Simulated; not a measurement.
# The crystal structure of TlCl

TlCl in the cubic space group F4̄3m, a = 7.029 Å. The picture shows the structure after relaxing cell and atoms with PBEsol.

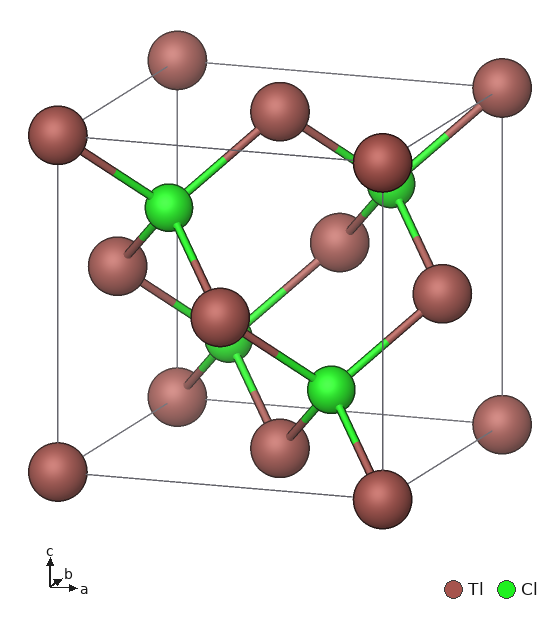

An atom on a face belongs half to this cell, one on an edge a quarter and one at a corner an eighth, since the neighbouring cells share it. That gives:

| element | place | drawn | share of each | atoms |
| --- | --- | --- | --- | --- |
| Tl | at a corner | 8 | 1/8 | 1 |
| Tl | on a face | 6 | 1/2 | 3 |
| Cl | inside | 4 | 1 | 4 |

So the cell holds 4 Tl and 4 Cl, which is four formula units of TlCl.

Its volume is 347.24 Å³ and the atoms in it weigh 959.32 u, so the density is 959.32 × 1.6605 / 347.24 = 4.59 g/cm³.

This arrangement was built for the calculation; it isn't taken from a measured crystal.

Measured cost: 5.6 s on 4 threads of Arm Neoverse N1, shared host (cell relaxation, PBEsol, TlCl, 2 atoms, k-mesh 8×8×8, cutoff 420 eV).
